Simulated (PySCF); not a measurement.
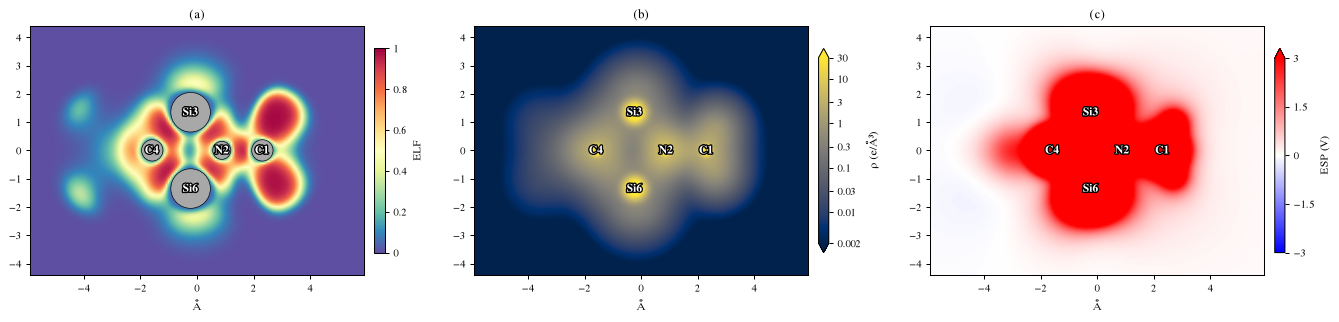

Figure. C$_{2}$H$_{11}$GeNSi$_{2}$ (SMILES CN1[SiH2][CH]([GeH3])[SiH2]1). (a) electron localisation function; (b) electron density; (c) electrostatic potential on the plane of atoms N2, Si6 and C4. Grey discs cover the atomic cores in the ELF map.

Geometry: GFN2-xTB.

These are results of PBE0/def2-SVPD, SCF density, gas phase in PySCF 2.14.0, not measurements.

```csv
atom,x (Å),y (Å),z (Å)
C,-2.6267,0.4857,0.2274
N,-1.2369,0.3399,-0.1088
Si,-0.4308,-0.9872,-0.9013
C,1.1528,0.0460,-0.6029
Ge,2.5503,-0.8137,0.4457
Si,0.1087,1.3675,0.3068
H,-2.8560,0.0385,1.2007
H,-2.8929,1.5425,0.2683
H,-3.2472,-0.0027,-0.5247
H,-0.5443,-2.2591,-0.1806
H,-0.8478,-1.1590,-2.2968
H,1.5969,0.4171,-1.5247
H,3.1922,-1.9620,-0.2849
H,3.6702,0.1296,0.7919
H,2.0514,-1.3666,1.7453
H,0.3190,1.5053,1.7509
H,0.0340,2.6900,-0.3222
```

Read the bonding off the picture.

Answer.
- The section cuts through C, N and Si sites.
- C–N (1.44 Å): the density is about 1.9 e/Å³ at the midpoint; the ELF peaks at about 0.95 between the atoms, as expected for localised, covalent bonding.
- Si–N (1.74 Å): ρ is about 1 e/Å³ halfway; the ELF peaks at about 0.90 between the atoms: a shared but strongly polarised pair.
- C–Si (1.91 Å): the density is about 0.87 e/Å³ at the midpoint; the ELF peaks at about 0.95 between the atoms (a shared electron pair).
- The potential has no marked negative region in this plane.

The TDDFT PBE0/def2-SVPD run behind this (17 atoms in its input) took 1.8 min of wall time on one thread of Arm Neoverse N1, with a peak memory of 0.88 GiB. The host was shared with other jobs.
